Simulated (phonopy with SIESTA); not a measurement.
# Atomic motion in the optical modes of PbO₂

A single layer of PbO₂ with a hexagonal cell, 2.1 Å from its lowest to its highest nuclei, a = 3.364 Å in the plane. The arrows show how the atoms move in two of the vibrations at the zone centre; half a period later all arrows turn round. Modes computed with LDA in SIESTA and phonopy from the forces in 1 × 1 × 1 supercells with displaced atoms.

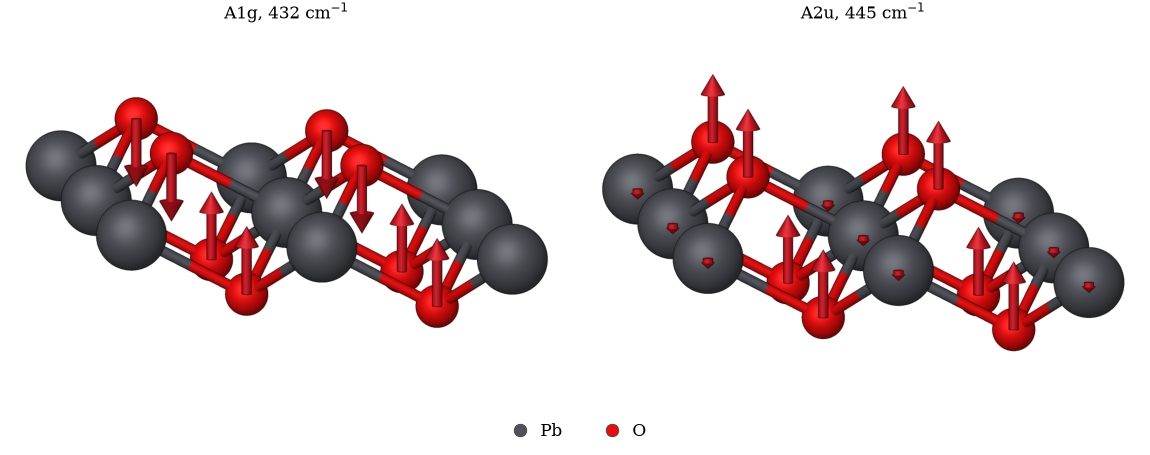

The A1g mode at 432 cm⁻¹: the Pb atom stays at rest and the O atoms move. The A2u mode at 445 cm⁻¹: O has 87 % of the kinetic energy.

The run (SIESTA, forces on displaced supercells, LDA, PbO2, 3 atoms, k-mesh 9×9×1, basis TZP, supercell 1×1×1) took 19 s on 2 threads of Arm Neoverse V2, shared host.
